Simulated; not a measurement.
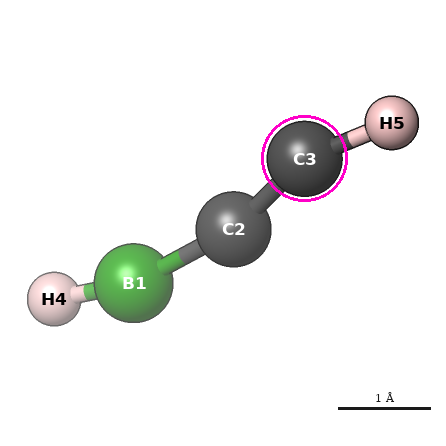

Source: calculation with the program.

Orthographic view. Depth is shown by fading: the farther an atom, the more it takes the colour of the background. The species is neutral and a spin doublet. Geometry: atoms displaced at random (about 0.13 Å) from a stationary point of GFN2-xTB.

**Which atoms are bonded to the circled atom?**

The circled atom is C3; it is bonded to C2, H5.

**Which atom is farthest from the viewer?**

H4, 1.3 Å behind the mean position.

**Which atom is nearest the viewer?**

H5, 1.2 Å in front of the mean position.

**What is the shortest path along bonds from the circled atom to H4?**

C3–C2–B1–H4, 3 bonds; through space the two are 3.70 Å apart.

Run time: the CCSD(T)/def2-TZVPP run behind this (5 atoms in its input) took 70 s of wall time on 4 threads (processor not recorded). The program was a development build.
